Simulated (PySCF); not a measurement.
# C7H10: a tour of settings

Aim: see how C7H10 (`CC#CC/C=C\C`) answers to the choice of functional, basis, grid and SCF options.

Programs: PySCF 2.14.0, with density-fitted response routines of our own. Each step states its level of theory. These are calculated values for one molecule in the gas phase, unless marked as measured. Atoms are numbered from 0 throughout.

## 1. The starting structure

17 atoms, charge 0, multiplicity 1; geometry from: GFN2-xTB.

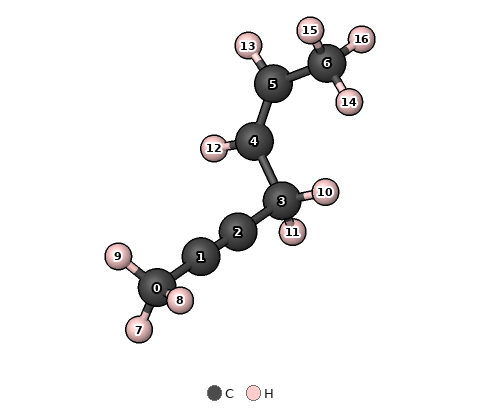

As it starts; carbon dark grey, hydrogen pink, atoms numbered.

## 2. Spin-spin couplings: HF/pcSseg-1

What the job is given:

```
{"job": {"kind": "j", "xc": "HF", "basis": "pcSseg-1", "grid": 0, "scf": {"max_cycle": 87}}, "charge": 0, "multiplicity": 1}
C      3.594398     0.204289     0.496652
C      2.226530     0.315574     0.034763
C      1.098639     0.432107    -0.352467
C     -0.276048     0.542811    -0.813945
C     -1.015376    -0.741592    -0.564841
C     -2.032477    -0.931421     0.260924
C     -2.696436     0.074482     1.143740
H      4.274607     0.163916    -0.354246
H      3.850907     1.066471     1.112364
H      3.716853    -0.701695     1.090182
H     -0.754536     1.385531    -0.311161
H     -0.265472     0.748447    -1.890528
H     -0.633668    -1.583317    -1.129165
H     -2.461917    -1.924284     0.326603
H     -2.207058     1.043218     1.112323
H     -2.687042    -0.282609     2.173411
H     -3.738902     0.200103     0.848757
```

Method: HF/pcSseg-1 indirect spin-spin coupling, non-relativistic, gas phase.

Started as:

```
$ OMP_NUM_THREADS=1 python probes_run.py task.json out
```

One launch serves the whole session: the jobs run in the order shown.

Standard output:

```text
final grid: 13808 points
cycle   1  E = -270.6916190727  dE =  1.604e+00  |g| = 4.631e-01  |ddm| = 3.938e+00
cycle   2  E = -270.7669614412  dE = -7.534e-02  |g| = 1.461e-01  |ddm| = 7.568e-01
cycle   3  E = -270.7734730759  dE = -6.512e-03  |g| = 5.445e-02  |ddm| = 2.224e-01
cycle   4  E = -270.7743796804  dE = -9.066e-04  |g| = 7.691e-03  |ddm| = 7.077e-02
cycle   5  E = -270.7743981981  dE = -1.852e-05  |g| = 4.036e-03  |ddm| = 1.192e-02
cycle   6  E = -270.7744029916  dE = -4.794e-06  |g| = 9.642e-04  |ddm| = 5.279e-03
cycle   7  E = -270.7744033632  dE = -3.716e-07  |g| = 2.847e-04  |ddm| = 1.904e-03
cycle   8  E = -270.7744033974  dE = -3.417e-08  |g| = 9.110e-05  |ddm| = 5.846e-04
cycle   9  E = -270.7744034025  dE = -5.096e-09  |g| = 3.460e-05  |ddm| = 1.983e-04
cycle  10  E = -270.7744034038  dE = -1.272e-09  |g| = 1.809e-05  |ddm| = 8.498e-05
cycle  11  E = -270.7744034043  dE = -5.639e-10  |g| = 6.974e-06  |ddm| = 5.971e-05
converged SCF energy = -270.7744034043

Indirect spin-spin couplings (Hz)
  i      j    bonds     total        FC       PSO       DSO        SD
  0 C    1 C    1    138.222   139.521    -1.470     0.171         -
  0 C    2 C    2    -27.627   -27.363    -0.126    -0.138         -
  0 C    3 C    3     10.278    10.319     0.023    -0.064         -
  0 C    4 C    4     -6.323    -6.316     0.021    -0.028         -
  0 C    5 C    5      0.663     0.670     0.022    -0.029         -
  0 C    6 C    6     -0.183    -0.177     0.016    -0.022         -
  0 C    7 H    1    182.876   181.088     1.246     0.542         -
  0 C    8 H    1    182.707   180.917     1.246     0.543         -
  0 C    9 H    1    182.905   181.117     1.244     0.544         -
  0 C   10 H    4     -9.440    -9.389     0.167    -0.217         -
  0 C   11 H    4     -9.819    -9.768     0.175    -0.226         -
  0 C   12 H    5      0.789     0.820     0.061    -0.091         -
  0 C   13 H    6     -0.584    -0.554     0.098    -0.129         -
  0 C   16 H    7      0.194     0.224     0.114    -0.144         -
  1 C    2 C    1    359.309   345.518    13.642     0.148         -
  1 C    3 C    2    -24.919   -24.681    -0.119    -0.119         -
  1 C    4 C    3     21.943    22.009    -0.031    -0.035         -
  1 C    5 C    4      0.877     0.889     0.029    -0.041         -
  1 C    7 H    2    -54.140   -53.899    -0.047    -0.194         -
  1 C    8 H    2    -54.108   -53.877    -0.039    -0.192         -
  1 C    9 H    2    -54.076   -53.828    -0.057    -0.191         -
  1 C   10 H    3     37.590    37.189     0.768    -0.368         -
  1 C   11 H    3     38.455    38.049     0.787    -0.381         -
  1 C   12 H    4     -2.021    -1.962     0.040    -0.100         -
  1 C   13 H    5      0.745     0.777     0.158    -0.190         -
  1 C   15 H    6      0.709     0.744     0.051    -0.086         -
  1 C   16 H    6      0.239     0.254     0.183    -0.198         -
  2 C    3 C    1    154.079   155.327    -1.473     0.225         -
  2 C    4 C    2    -95.748   -95.701    -0.098     0.051         -
  2 C    5 C    3     69.728    69.670     0.084    -0.027         -
  2 C    6 C    4    -16.074   -16.079     0.015    -0.010         -
  2 C    7 H    3     41.394    41.019     0.775    -0.400         -
  2 C    8 H    3     41.065    40.699     0.761    -0.396         -
  2 C    9 H    3     40.677    40.277     0.805    -0.405         -
  2 C   10 H    2    -54.930   -54.735    -0.136    -0.059         -
  2 C   11 H    2    -70.812   -70.623    -0.113    -0.076         -
  2 C   12 H    3     31.981    31.908     0.004     0.069         -
  2 C   13 H    4    -30.954   -30.937     0.211    -0.229         -
  2 C   14 H    5      2.568     2.530    -0.069     0.107         -
  2 C   15 H    5     18.880    18.881     0.075    -0.076         -
  2 C   16 H    5     22.262    22.285     0.175    -0.198         -
  3 C    4 C    1    142.462   143.059    -0.816     0.220         -
  3 C    5 C    2    -63.024   -62.683    -0.311    -0.030         -
  3 C    6 C    3     18.181    18.328    -0.155     0.009         -
  3 C    7 H    4    -10.193   -10.143     0.155    -0.205         -
  3 C    8 H    4     -9.889    -9.840     0.153    -0.203         -
  3 C    9 H    4     -9.479    -9.429     0.161    -0.211         -
  3 C   10 H    1    190.162   188.370     0.902     0.890         -
  3 C   11 H    1    205.575   203.746     0.989     0.841         -
  3 C   12 H    2    -27.694   -27.599     0.100    -0.195         -
  3 C   13 H    3     35.688    35.849     0.294    -0.455         -
  3 C   14 H    4     -2.640    -2.710    -0.231     0.301         -
  3 C   15 H    4    -18.184   -18.114     0.134    -0.204         -
  3 C   16 H    4    -20.634   -20.568     0.105    -0.171         -
  4 C    5 C    1    377.946   387.739    -9.973     0.181         -
  4 C    6 C    2    -67.143   -66.749    -0.345    -0.049         -
  4 C    7 H    5      5.964     5.987     0.101    -0.124         -
  4 C    8 H    5      5.931     5.956     0.123    -0.148         -
  4 C    9 H    5      6.381     6.383     0.036    -0.039         -
  4 C   10 H    2    -26.777   -26.582    -0.068    -0.127         -
  4 C   11 H    2    -84.673   -84.663     0.084    -0.093         -
  4 C   12 H    1    301.445   300.284     0.315     0.846         -
  4 C   13 H    2   -124.870  -123.050    -1.392    -0.429         -
  4 C   14 H    3     14.294    14.699    -0.400    -0.004         -
  4 C   15 H    3     84.759    84.890     0.253    -0.384         -
  4 C   16 H    3     95.297    95.433     0.224    -0.360         -
  5 C    6 C    1    136.917   137.780    -1.036     0.173         -
  5 C    7 H    6     -1.977    -1.948     0.117    -0.147         -
  5 C    8 H    6     -0.610    -0.583     0.091    -0.118         -
  5 C    9 H    6      0.935     0.945     0.045    -0.055         -
  5 C   10 H    3     14.506    14.885    -0.401     0.022         -
  5 C   11 H    3     72.448    72.562     0.261    -0.375         -
  5 C   12 H    2   -123.445  -121.655    -1.352    -0.438         -
  5 C   13 H    1    293.740   292.579     0.375     0.786         -
  5 C   14 H    2    -21.209   -20.922    -0.082    -0.206         -
  5 C   15 H    2    -88.887   -88.821     0.105    -0.171         -
  5 C   16 H    2    -99.204   -99.162     0.138    -0.180         -
  6 C    7 H    7      0.454     0.482     0.099    -0.127         -
  6 C    9 H    7     -0.220    -0.203     0.041    -0.058         -
  6 C   10 H    4     -2.992    -3.050    -0.205     0.263         -
  6 C   11 H    4    -16.279   -16.205     0.159    -0.233         -
  6 C   12 H    3     36.033    36.220     0.310    -0.497         -
  6 C   13 H    2    -28.315   -28.139     0.137    -0.313         -
  6 C   14 H    1    168.965   167.115     1.210     0.641         -
  6 C   15 H    1    184.913   183.011     1.317     0.584         -
  6 C   16 H    1    186.719   184.803     1.330     0.586         -
  7 H    8 H    2    -36.329   -36.097     2.725    -2.957         -
  7 H    9 H    2    -36.273   -36.042     2.727    -2.958         -
  7 H   10 H    5      8.837     9.023     0.728    -0.914         -
  7 H   11 H    5     12.961    13.093     0.342    -0.474         -
  7 H   12 H    6     -1.325    -1.244     0.201    -0.281         -
  7 H   13 H    7      0.903     1.020     0.447    -0.564         -
  7 H   14 H    8     -0.175    -0.082     0.322    -0.415         -
  7 H   15 H    8     -0.554    -0.453     0.379    -0.481         -
  7 H   16 H    8     -0.733    -0.618     0.481    -0.596         -
  8 H    9 H    2    -36.439   -36.207     2.721    -2.953         -
  8 H   10 H    5     12.133    12.260     0.308    -0.435         -
  8 H   11 H    5      7.221     7.399     0.683    -0.861         -
  8 H   12 H    6     -0.927    -0.785     0.571    -0.713         -
  8 H   13 H    7      0.351     0.471     0.458    -0.578         -
  8 H   16 H    8     -0.301    -0.203     0.389    -0.487         -
  9 H   10 H    5      6.655     6.837     0.679    -0.861         -
  9 H   11 H    5      8.511     8.704     0.776    -0.969         -
  9 H   12 H    6     -0.287    -0.239     0.016    -0.063         -
  9 H   15 H    8      0.345     0.387     0.041    -0.084         -
  9 H   16 H    8      0.186     0.286     0.397    -0.497         -
 10 H   11 H    2    -37.815   -37.759     2.153    -2.208         -
 10 H   12 H    3     16.736    17.130     2.424    -2.818         -
 10 H   13 H    4     -6.469    -6.093     1.378    -1.754         -
 10 H   14 H    5      0.682     0.048    -2.896     3.530         -
 10 H   15 H    5      2.799     2.898     0.435    -0.534         -
 10 H   16 H    5      3.512     3.568     0.147    -0.204         -
 11 H   12 H    3     32.795    32.787     0.372    -0.363         -
 11 H   13 H    4    -31.048   -30.780     1.320    -1.587         -
 11 H   14 H    5      2.347     2.415     0.480    -0.548         -
 11 H   15 H    5     19.747    19.977     1.163    -1.393         -
 11 H   16 H    5     22.212    22.369     0.647    -0.804         -
 12 H   13 H    3     60.062    60.441    -0.068    -0.312         -
 12 H   14 H    4     -5.972    -5.580     1.401    -1.793         -
 12 H   15 H    4    -35.755   -35.458     1.314    -1.611         -
 12 H   16 H    4    -40.715   -40.412     1.324    -1.627         -
 13 H   14 H    3     17.261    17.737     2.465    -2.941         -
 13 H   15 H    3     36.443    36.534     0.522    -0.613         -
 13 H   16 H    3     39.855    39.988     0.686    -0.819         -
 14 H   15 H    2    -29.787   -29.598     2.484    -2.672         -
 14 H   16 H    2    -30.088   -29.900     2.511    -2.700         -
 15 H   16 H    2    -55.209   -55.039     2.571    -2.742         -
```

Run time: 14 s. Hardware: 1 thread of Intel Xeon 6975P-C, shared host; peak memory 0.71 GiB.

It converged, yet the result is unsound: the reference is near a triplet instability, so Fermi-contact and spin-dipole terms are unreliable.

## 3. TDDFT and polarisability: PBE0/6-31G-J

Same as in step 2 but for these lines:

```diff
@@ -1,2 +1,2 @@
-{"job": {"kind": "j", "xc": "HF", "basis": "pcSseg-1", "grid": 0, "scf": {"max_cycle": 87}}, "charge": 0, "multiplicity": 1}
+{"job": {"kind": "uv", "xc": "PBE0", "basis": "6-31G-J", "nstates": 6, "ntriplets": 2, "tda": false, "scf": {"level_shift": 0.3, "guess": "atom"}}, "charge": 0, "multiplicity": 1}
 C      3.594398     0.204289     0.496652
```

Method: TDDFT PBE0/6-31G-J, vertical, gas phase, core orbitals frozen in the response.

Standard output:

```text
final grid: 132176 points
cycle   1  E = -272.2290717619  dE =  1.783e+00  |g| = 5.762e-01  |ddm| = 3.958e+00
cycle   2  E = -272.3115657828  dE = -8.249e-02  |g| = 2.191e-01  |ddm| = 1.044e+00
cycle   3  E = -272.3236679046  dE = -1.210e-02  |g| = 3.675e-02  |ddm| = 2.953e-01
cycle   4  E = -272.3241349145  dE = -4.670e-04  |g| = 1.366e-02  |ddm| = 1.377e-01
cycle   5  E = -272.3241928821  dE = -5.797e-05  |g| = 3.440e-03  |ddm| = 4.462e-02
cycle   6  E = -272.3241974637  dE = -4.582e-06  |g| = 1.774e-03  |ddm| = 1.247e-02
cycle   7  E = -272.3241985682  dE = -1.105e-06  |g| = 4.324e-04  |ddm| = 3.995e-03
cycle   8  E = -272.3241986928  dE = -1.246e-07  |g| = 2.492e-04  |ddm| = 1.642e-03
cycle   9  E = -272.3241987243  dE = -3.149e-08  |g| = 7.539e-05  |ddm| = 6.658e-04
cycle  10  E = -272.3241987297  dE = -5.378e-09  |g| = 3.368e-05  |ddm| = 2.562e-04
cycle  11  E = -272.3241987308  dE = -1.186e-09  |g| = 1.635e-05  |ddm| = 1.094e-04
cycle  12  E = -272.3241987311  dE = -2.985e-10  |g| = 7.551e-06  |ddm| = 5.049e-05
level shift removed, Fock matrix diagonalised once more
converged SCF energy = -272.3241987311

Static polarisability (au): isotropic 69.835, principal 52.648 55.943 100.914

Singlet excitations
state   eV       nm        f      main configurations
  1   6.6278    187.1   0.00122   H-1->L 0.79, H-1->L+2 0.11
  2   6.7905    182.6   0.09125   H->L 0.58, H-2->L 0.27, H-1->L+1 0.09
  3   7.1140    174.3   0.00034   H->L+1 0.57, H-2->L+1 0.21
  4   7.5449    164.3   0.01130   H-1->L+1 0.36, H->L+2 0.31, H-2->L+2 0.13
  5   7.6583    161.9   0.04577   H-1->L+2 0.68, H-1->L 0.10
  6   7.7308    160.4   0.36578   H-2->L 0.47, H->L 0.26

Triplet excitations (Tamm-Dancoff, eV): 4.5207 5.5791
```

Run time: 11 s. Hardware: 1 thread of Intel Xeon 6975P-C, shared host; peak memory 0.61 GiB.

Frontier orbitals and where they lie:

```tsv
orbital	eV	atoms
HOMO−3	-9.50	C6 19 %, C5 19 %, H13 13 %
HOMO−2	-7.23	C4 24 %, C2 24 %, C1 20 %
HOMO−1	-6.97	C1 41 %, C2 40 %, H11 4 %
HOMO	-6.75	C5 24 %, C4 23 %, C1 21 %
LUMO	1.02	C5 40 %, C4 37 %, C1 7 %
LUMO+1	2.22	C1 31 %, C2 31 %, H10 8 %
LUMO+2	2.49	C2 29 %, C1 26 %, C4 12 %
```

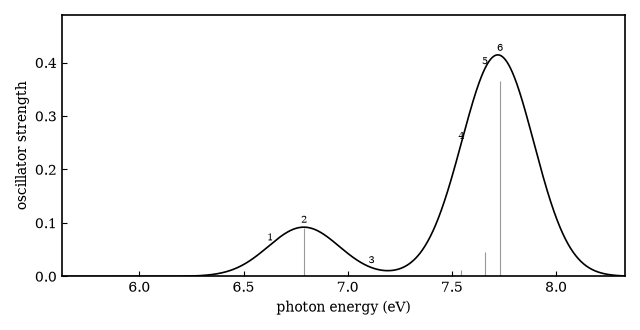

Absorption spectrum from the 6 singlet states computed; above the last one it falls off for lack of states. Lines are broadened to a width of 0.40 eV (Gaussian).

Ground-state properties from the same run:

```tsv
property	computed
dipole moment (D)	0.23
polarisability (Å³)	10.35
HOMO–LUMO gap (eV)	7.76
−ε(HOMO) (eV)	6.75
```

(Continued in part 2 of 2.)
